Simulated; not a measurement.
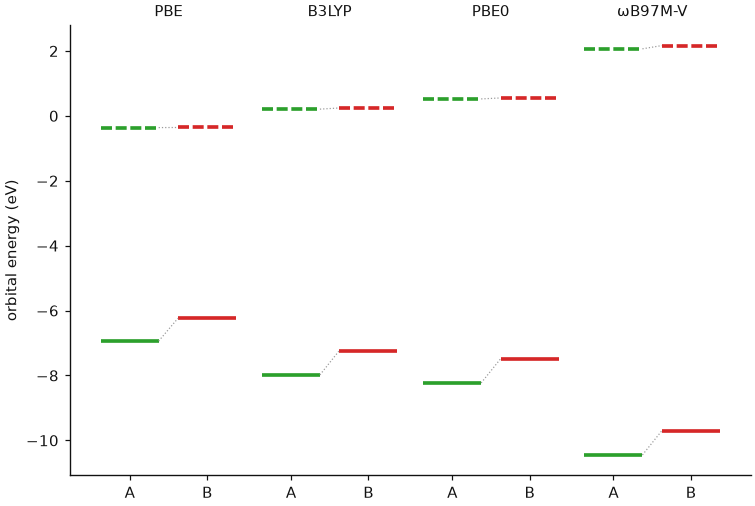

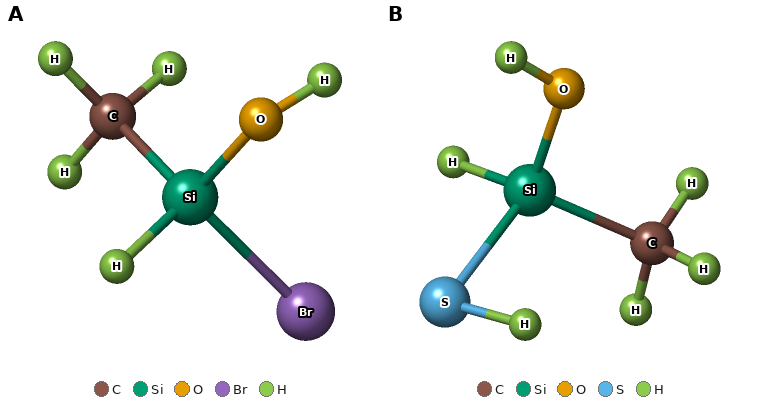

One change: A, CH₅BrOSi (SMILES C[Si@H](O)Br), becomes B, CH₆OSSi (SMILES C[Si@H](O)S). Br on Si is replaced by SH. HOMO (solid) and LUMO (dashed) computed in def2-TZVPP at PBE0-D4/def2-TZVP geometries, both minima by their frequencies, gas phase. Empty levels above zero depend strongly on the basis.

Q: What does the change do to HOMO and LUMO?

A: PBE: the HOMO rises by 0.70 eV, the LUMO hardly moves, and the separation goes from 6.58 to 5.88 eV. B3LYP: the HOMO rises by 0.75 eV, the LUMO rises by 0.04 eV, and the separation goes from 8.19 to 7.48 eV. PBE0: the HOMO rises by 0.74 eV, the LUMO rises by 0.03 eV, and the separation goes from 8.75 to 8.04 eV. ωB97M-V: the HOMO rises by 0.74 eV, the LUMO rises by 0.10 eV, and the separation goes from 12.51 to 11.87 eV.

Q: Do the functionals agree on the effect?

A: They agree on the direction for both levels; the HOMO shift lies between 0.70 and 0.75 eV and the LUMO shift between 0.00 and 0.10 eV, while the separations themselves differ by up to 6.0 eV between functionals.
